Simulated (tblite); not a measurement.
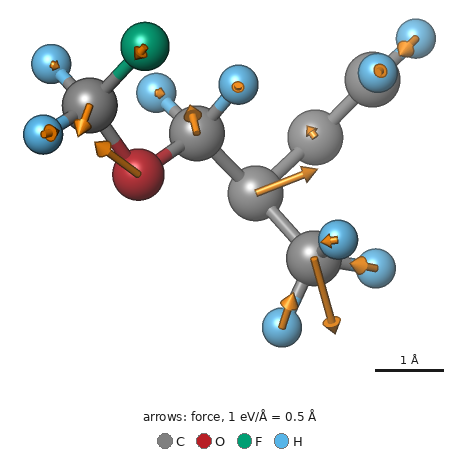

Starting geometry of C6H10FO (multiplicity 2) with the computed forces as orange arrows. Style: ball-and-stick. Shown at a tilt.

Theory: GFN2-xTB geometry optimisation, gas phase (tblite). 

What follows when this structure is relaxed?

Answer. It isn't relaxed: the largest force vector, on a C atom, is 2.82 eV/Å. The final displacements have little in common with the starting forces (cosine between the two patterns 0.15). The atom that moves furthest after the best rigid fit is an H atom (1.92 Å). Largest moves by element: H 1.92 Å, C 0.74 Å, F 0.45 Å, O 0.42 Å. Among the contacts that change: C–C 1.498 → 1.387 Å, C–H 1.136 → 1.091 Å, C–O 1.402 → 1.359 Å, C–O 1.381 → 1.423 Å. Bond angles that change, for instance: C–C–C 107.3° → 122.0°, C–C–C 108.6° → 120.6°, C–O–C 106.3° → 114.3°. After 114 geometry steps the energy has fallen by 1.580 eV.

Run time: the GFN2-xTB geometry optimisation behind this (18 atoms in its input) took 0.75 s (wall time) on one thread of Arm Neoverse V1, with a peak memory of 0.18 GiB. The host was shared with other jobs.
